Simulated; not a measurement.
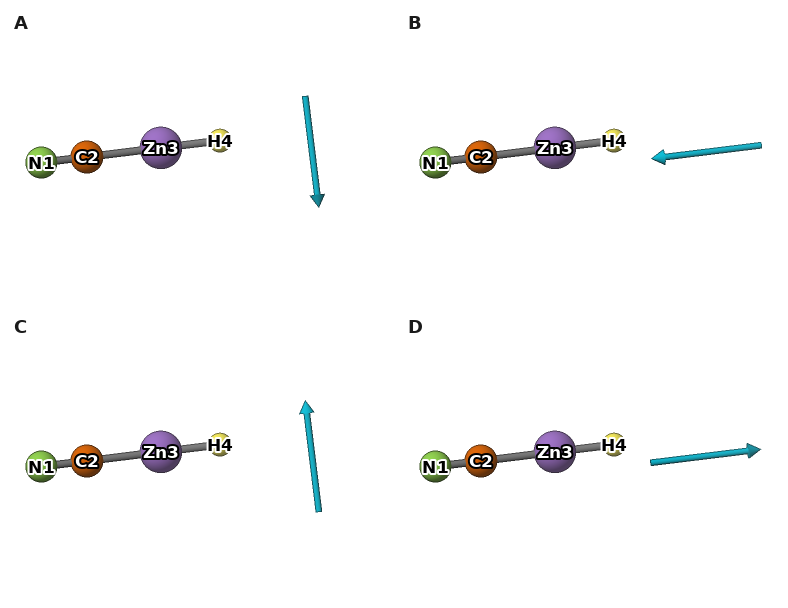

The same molecule four times, each with an arrow. The computed structure is the end point of a PBE-D4/def2-SVP optimisation. No frequency run is at hand to confirm it as a minimum. Properties computed with RKS PBE-D4/def2-SVP.

### Which arrow points along the dipole moment, from the negative to the positive end?

D. The dipole moment is 3.36 D; it points from the side of N1 to the side of H4 (the outermost atoms at the two ends).

Timing: a run of the calculation behind this (4 atoms in its input) took 7.5 s (wall time) on 2 threads of Arm Neoverse V1. The host was shared with other jobs. The program was a development build.
